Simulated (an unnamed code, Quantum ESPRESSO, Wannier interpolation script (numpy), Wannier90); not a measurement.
# Is 2H MoTe2 monolayer topological?

Aim: the topological invariants of the filled bands of 2H MoTe2 monolayer with spin–orbit coupling.

Calculated with the unnamed code; PBE, plane waves, spinors with spin–orbit coupling.

## Step 1: Set-up

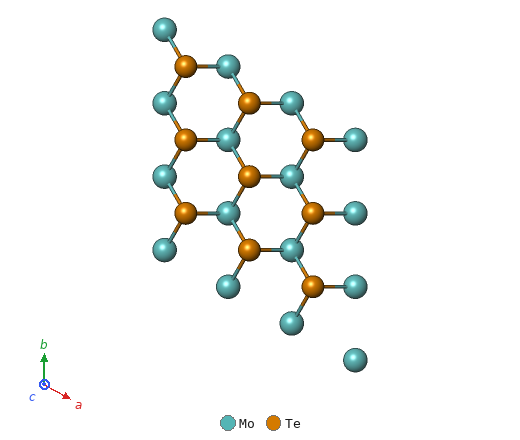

The starting structure, seen from above (molybdenum teal, tellurium orange). 3×3×1 cells are drawn. Bonds to atoms that aren't drawn are left out. Some periodic images of atoms are drawn too.

The cell holds 3 atoms: 1 Mo and 2 Te. Its edges and angles: a = 3.720 Å, b = 3.720 Å, c = 16.780 Å, α = 90.0°, β = 90.0°, γ = 120.0°. own sheet built from covalent radii, 13 A of vacuum; start for a relaxation. Vacuum lies along c.

 

## Step 2: Coarse relaxation

The built sheet is only a guess, so atoms and in-plane cell are relaxed first, cheaply: no spin–orbit coupling and a coarse mesh. The height of the cell is held.

input.yaml reads:

```yaml
crystal:
  lattice:
    - [3.72008, 0.0, 0.0]
    - [-1.86004, 3.221684, 0.0]
    - [0.0, 0.0, 16.78]
  atoms:
    - { symbol: Mo, position: [0.0, 0.0, 0.5] }
    - { symbol: Te, position: [0.33333333, 0.66666667, 0.61269172] }
    - { symbol: Te, position: [0.33333333, 0.66666667, 0.38730828] }
kpoints:
  mp_grid: { grid: [5, 5, 1] }
scf:
  occupations: { method: fermi_dirac, width: 0.05 }
  max_iter: 100
hamiltonian:
  xc: pbe
relax:
  adjacent_minimum: "off"
  f_tol: 0.05
  max_steps: 40
  cell: { fix: [c, alpha, beta] }
```

The run is started by

```
dft run input.yaml --threads 4 --pin off --max-ram 10240MiB --backend cpu --events-out ev --progress --plain --runs-dir out
```

Numbers of over 12 decimals in the logs are rounded to 6 here.

What it wrote:

```text
Engine: dft, x86_64-unknown-linux-gnu
Pseudopotentials: kind: paw
Pseudopotential: Mo, paw, valence charge 14, recommended cutoff 420 eV (normal), Mo.paw
Pseudopotential: Te, paw, valence charge 16, recommended cutoff 420 eV (normal), Te.paw
Functional definition: PBE
  parameter kappa = 0.804
  parameter beta = 0.066725
  exchange = pbe_x(kappa = kappa, mu = beta*pi^2/3)
[...]
F+E_penalty+E_count = -18916.72429809 eV   max|allowed force component| = 3.615e-3 eV/Å   (the final SCF, on the basis selected at the relaxed cell)
  cell:  # Å, volume = 183.9133 Å³
    - [3.557503, 0.0, 0.0]
    - [-1.778752, 3.080888, 0.0]
    - [0.0, 0.0, 16.78]
  atoms:
    - { symbol: Mo, position: [3.700743442989876e-17, 3.2895496857430804e-17, 0.5] }
    - { symbol: Te, position: [0.333333, 0.666667, 0.607658] }
    - { symbol: Te, position: [0.333333, 0.666667, 0.392342] }
[key lines of the parts left out:]
SCF converged after 7 iterations
Free energy (F): -18916.724298 eV
Fermi energy:    2.676072 eV
P = ⅓ Tr σ = 0.0086 GPa (0.086 kbar)
```

It took 4.7 s on 4 threads of Intel Xeon Platinum 8488C (Sapphire Rapids), shared host; peak memory 0.53 GiB.

Step by step:

| step | energy less that of the first step (eV) | largest force component (eV/Å) | pressure (GPa) | volume (Å³) |
| --- | --- | --- | --- | --- |
| 1 | 0.0000 | 1.5094 | -4.00 | 201.11 |
| 2 | -0.2289 | 1.1590 | 0.96 | 193.35 |
| 3 | -0.3560 | 0.1784 | -0.09 | 181.80 |
| 4 | -0.3607 | 0.0261 | -0.06 | 184.08 |
| 5 | -0.3607 | 0.0033 | 0.01 | 183.91 |
| 6* | -0.3595 | 0.0036 | 0.01 | 183.91 |

Relaxation steps marked * repeat the geometry before them on a plane-wave basis chosen anew for their cell, so energy and pressure can jump there.

Forces are held to the 12 operations that the run works with; a distortion that breaks them can't arise in this run.

| cell as run | before | after | change |
| --- | --- | --- | --- |
| a (Å) | 3.720 | 3.558 | -4.4 % |
| b (Å) | 3.720 | 3.558 | -4.4 % |

The atoms that moved most (Å, along periodic axes as changes of fractional coordinates times the final cell, across vacuum about the mean position):

| atom | dx | dy | dz | length |
| --- | --- | --- | --- | --- |
| Te3 | 0.000 | 0.000 | 0.084 | 0.084 |
| Te2 | 0.000 | 0.000 | -0.084 | 0.084 |

The relaxed structure:

```xyz
3
Lattice="3.5575 0.0000 0.0000 -1.7788 3.0809 0.0000 0.0000 0.0000 16.7800" Properties=species:S:1:pos:R:3
Mo    0.0000    0.0000    8.3900
Te    0.0000    2.0539   10.1965
Te    0.0000    2.0539    6.5835
```

## Step 3: Relaxation

A finer mesh and a tighter force limit carry the relaxation on; a new start also renews the basis for the changed cell.

input.yaml reads:

```yaml
crystal:
  lattice:
    - [3.557503031, 0.0, 0.0]
    - [-1.7787515155, 3.0808879989, 0.0]
    - [0.0, 0.0, 16.78]
  atoms:
    - { symbol: Mo, position: [0.0, 0.0, 0.5] }
    - { symbol: Te, position: [0.3333333333, 0.6666666667, 0.6076575196] }
    - { symbol: Te, position: [0.3333333333, 0.6666666667, 0.3923424804] }
kpoints:
  mp_grid: { grid: [8, 8, 1] }
scf:
  occupations: { method: fermi_dirac, width: 0.05 }
  max_iter: 100
hamiltonian:
  xc: pbe
relax:
  adjacent_minimum: "off"
  f_tol: 0.01
  max_steps: 60
  cell: { fix: [c, alpha, beta] }
```

What it wrote:

```text
[...]
Crystal: 3 atoms, lattice volume = 183.913 Å³
Basis set: ecut = 420 eV, 3543 PW (Γ), exchange–correlation on 48×48×240 points (8 copies of the dense FFT grid, shifted against one another)
Bands: 28, of which v1, the nominal top of the filled ones, is band 23 counted from 1 (22 counted from 0)
Symmetry: 12 space group operations
[...]
k-points: 10 of 64 (time reversal used)
[...]
P = ⅓ Tr σ = -0.0165 GPa (-0.165 kbar)
--- Relaxed structure (1 steps of the walk, 1 accepted, 1 SCFs on fresh bases) ---
[...]
cell:  # Å, volume = 183.9133 Å³
    - [3.557503, 0.0, 0.0]
    - [-1.778752, 3.080888, 0.0]
    - [0.0, 0.0, 16.78]
  atoms:
    - { symbol: Mo, position: [0.0, -2.8783559898885975e-17, 0.5] }
    - { symbol: Te, position: [0.333333, 0.666667, 0.6076575196] }
    - { symbol: Te, position: [0.333333, 0.666667, 0.392342] }
[key lines of the parts left out:]
SCF converged after 6 iterations
Free energy (F): -18916.729169 eV
Fermi energy:    2.678387 eV
```

The job ended after 1.8 s (4 threads; peak memory 0.53 GiB; 6 s of CPU time).

Little changed from the start: no atom moved by 0.005 Å and no cell edge by 0.1 %.

The relaxations use PAW potentials, the runs below norm-conserving ones.

## Step 4: The state with spin–orbit coupling, the unnamed code

Spin–orbit coupling can change the order of the bands, so the run uses two-component states.

input.yaml reads:

```yaml
crystal:
  lattice:
    - [3.557503031, 0.0, 0.0]
    - [-1.7787515155, 3.0808879989, 0.0]
    - [0.0, 0.0, 16.78]
  atoms:
    - { symbol: Mo, position: [0.0, 0.0, 0.5] }
    - { symbol: Te, position: [0.3333333333, 0.6666666667, 0.6076575196] }
    - { symbol: Te, position: [0.3333333333, 0.6666666667, 0.3923424804] }
kpoints:
  mp_grid: { grid: [7, 7, 1] }
  band_path:
    path:
      - [0.0, 0.0, 0.0]
      - [0.5, 0.0, 0.0]
      - [0.3333333333, 0.3333333333, 0.0]
      - [0.0, 0.0, 0.0]
    npoints: 15
scf:
  occupations: { method: fermi_dirac, width: 0.05 }
  n_extra_bands: 12
  max_iter: 120
hamiltonian:
  xc: pbe
  pseudopotentials: { kind: nc_fr }
magnetization:
  noncollinear: true
  spin_orbit: true
basis:
  ecutwfc: 870.0
output:
  write_bands: true
  eigenvalues: true
checkpoint:
  write: ck
```

What it wrote:

```text
Warning: basis.ecutwfc = 870 eV is below the records' recommended 1088.45545 eV, and the density's cutoff is lower with it unless basis.ecutrho_ratio is high enough to keep the records' density cutoff: compare with a run at a higher cutoff
[...]
k-point 0: bands = [... 42 lower, 1.5012, 1.5012, 1.8570, 1.8570, 4.9546, 4.9546, 5.2610, 5.2610, ... 8 higher]
  k-point 1: bands = [... 42 lower, 1.4935, 1.4935, 1.8047, 1.8047, 4.3649, 4.3649, 4.4724, 4.4724, ... 8 higher]
  k-point 2: bands = [... 42 lower, 1.3609, 1.3609, 1.4814, 1.4814, 3.7089, 3.7089, 4.1829, 4.1829, ... 8 higher]
  k-point 7: bands = [... 42 lower, 0.6531, 0.6737, 2.0220, 2.2176, 3.4929, 3.5083, 4.1999, 4.2713, ... 8 higher]
[key lines of the parts left out:]
SCF converged after 8 iterations
Magnetization: |M| = 0.0000 μB,  M = (+0.0000, +0.0000, +0.0000) μB
Free energy (F): -7612.677975 eV
Fermi energy:    2.840553 eV
```

Run time: 45 s. Hardware: 4 threads; peak memory 2.4 GiB; 2.9 min of CPU time.

Read from the output:

```yaml
fermi_energy: 2.841 eV
gap_the_smaller_of_mesh_and_path: 0.938 eV
```

The run, held to time reversal, converged; its Fermi energy lies at 2.84 eV on this program's zero.

The cutoff lies under the one recommended for these potentials, to save time; total energies need not be converged at it.

## Step 5: Topological invariants

The run restarts from the converged density, follows the filled states over planes of the zone, and reads parities where the symmetry of the state allows it.

input.yaml, the sections that differ from step 4:

```yaml
kpoints:
  mp_grid: { grid: [7, 7, 1] }
checkpoint:
  read: ck
output:
  topological_invariants: true
# crystal, scf, hamiltonian, magnetization, basis: as in step 4
```

What it wrote:

```text
[...]
Crystal: 3 atoms, lattice volume = 183.913 Å³
Basis set: ecut = 870 eV, 10755 PW (Γ)
Bands: 58, of which v1, the nominal top of the filled ones, is band 46 counted from 1 (45 counted from 0)
Symmetry: 12 space group operations + 12 with time reversal
[...]
k-points: 8 of 49 (time reversal used)
[...]
--- Topological invariants of the lowest 46 bands, as many as the electrons (of this functional, at the state reached) ---
  two sampled axes: the sheet's index is ν = 0
  bands 46 and 47 are separated throughout the plane, as estimated from the states at the SCF's k-points
  smallest direct gap kept (no minimum is searched for): 0.9386 eV, known to 1.3e-3 eV, at k = (0.3319, 0.3319, 0.0000) in reciprocal vectors
  plane       ν
  k3 = 0      0
[key lines of the parts left out:]
Converged-ψ floor refinement (derivative, response, wavefunction or occupation consumer): ⟨swp⟩=9.0  Hψ=3785  notcnv=0
SCF converged after 3 iterations
Magnetization: |M| = 0.0000 μB,  M = (+0.0000, +0.0000, +0.0000) μB
Free energy (F): -7612.677975 eV
Fermi energy:    2.840691 eV
```

It took 39 s on 4 threads; peak memory 2.1 GiB.

Planes of the zone:

| normal | place | result |
| --- | --- | --- |
| b3 | centre | ν = 0 |

The Z₂ index is 0: no edge states are protected by time reversal.

## Step 6: What came out

```json
{"direct gap between filled and empty bands": "open", "Z₂ index of the sheet": "0"}
```

What this shows: The Z₂ index is 0: no edge states are protected by time reversal.

[Logs and program files are shortened in this print: banners, set-up blocks, solver, clock and traceback lines can be left out without a mark of their own.]

[Logs are printed without paths, hosts, clocks, repeated set-up lines and the standing remarks that a program may print on its own settings, such as how far it seeks lower states.]

[Hosts, paths, dates, database ids (printed as entryN), source tags and the programs' standing remarks are cut or masked in the printed files.]

[Where a cell is said to come from a database of computed structures, the database is the Materials Project.]

[Lattice constants of own cells that a recipe calls measured were typed without a cited source.]

[This study's Quantum ESPRESSO runs used version 7.5.]
